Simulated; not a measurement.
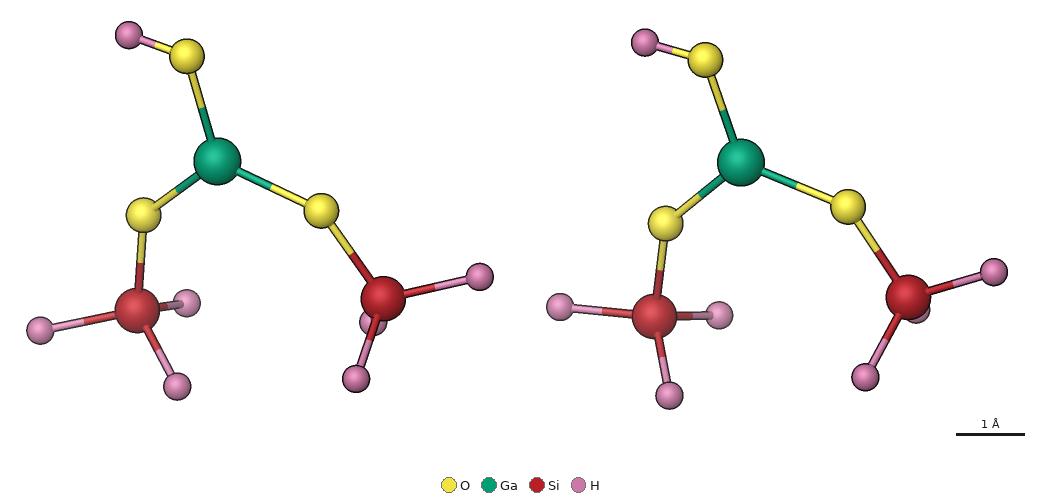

Two geometries of GaSi₂H₇O₃, drawn at one scale. One is the start of a relaxation, the other its converged end. Style: ball-and-stick. Shown at a tilt.

Theory: RKS PBE0-D4/def2-TZVP. Set-up: force threshold 0.005 eV/Å; at most 150 steps.

Question: Which one is relaxed?

Answer: The left one is the relaxed one. The start comes from GFN2-xTB. The largest move after the best rigid fit is that of an H atom, 0.46 Å. By element the largest moves are H 0.46 Å, O 0.20 Å, Si 0.14 Å, Ga 0.06 Å. Among the contacts that change: Ga–O 1.734 → 1.763 Å, H–Si 1.464 → 1.485 Å, Ga–O 1.750 → 1.769 Å. Among the angles between lasting bonds that change: O–Si–H 99.9° → 108.6°, Ga–O–Si 143.6° → 138.6°, H–Si–H 113.3° → 109.0°. Among other motions, groups turn about O–Si by about 25°, O–Si by about 25°. After 12 geometry steps the energy has fallen by 19.4 kJ/mol. The largest force component goes from 0.76 to 0.0014 eV/Å.

The PBE0-D4/def2-TZVP relaxation behind this (13 atoms in its input) took 1.8 min of wall time on 4 threads of Arm Neoverse V1. The command was `dft run in.yaml --threads 4 --pin off --events-out ev --progress --plain --max-ram 11315MiB`. The host was shared, so the time is rough. The program was a development build.
